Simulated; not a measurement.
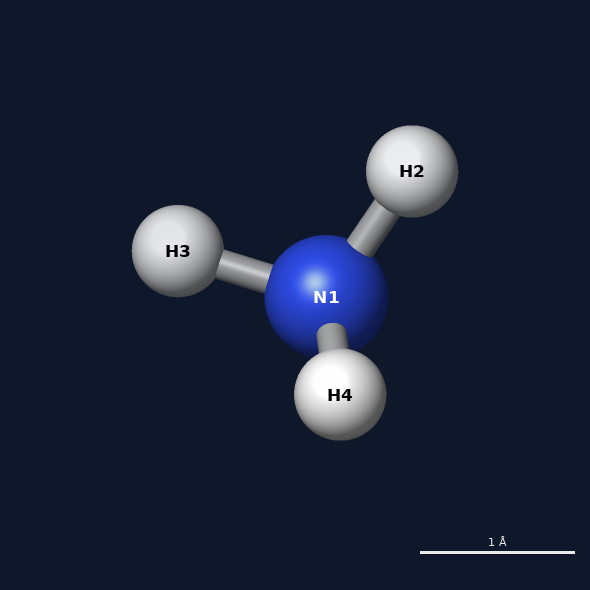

The view is orthographic, and the bar gives the scale. The computed structure is the end point of a PBE0-D4/def2-TZVP optimisation.

Give an XYZ file in the frame of the picture: x to the right, y up, z towards the viewer, origin at the mean of the atomic positions.

```xyz
4
NH3
N    0.08  -0.12  -0.24
H    0.64   0.70  -0.03
H   -0.89   0.18  -0.27
H    0.17  -0.76   0.54
```

Cost: the PBE0-D4/def2-TZVP relaxation behind this (4 atoms in its input) needed 0.8 s of wall time on 4 threads of Arm Neoverse V1. The host was shared, and the program was a development build.
